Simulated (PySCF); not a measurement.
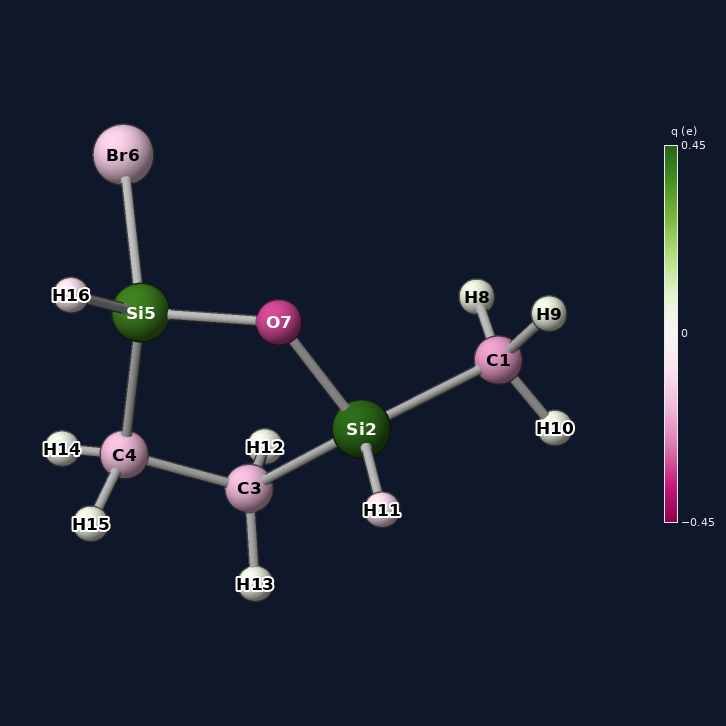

Atoms are coloured by their Hirshfeld charges. The geometry was computed by an optimisation with GFN2-xTB. No frequency run is at hand to confirm it as a minimum. Method: PBE0/pcSseg-1, gas phase (PySCF 2.14.0).

List the Hirshfeld charges.

```
atom  value (e)
  C1      −0.21
 Si2       0.43
  C3      −0.16
  C4      −0.16
 Si5       0.40
 Br6      −0.12
  O7      −0.32
  H8       0.05
  H9       0.05
 H10       0.04
 H11      −0.09
 H12       0.04
 H13       0.04
 H14       0.04
 H15       0.04
 H16      −0.07
```

The geometry is semi-empirical. Around Br, Si such bond lengths and angles can be off by a tenth of an ångström or more and by several degrees, and values that hang on the shape move with them.

The PBE0/pcSseg-1 NMR shielding run behind this (16 atoms in its input) needed 83 s of wall time on one thread of Arm Neoverse N1, with a peak memory of 0.94 GiB. The host was shared with other jobs.
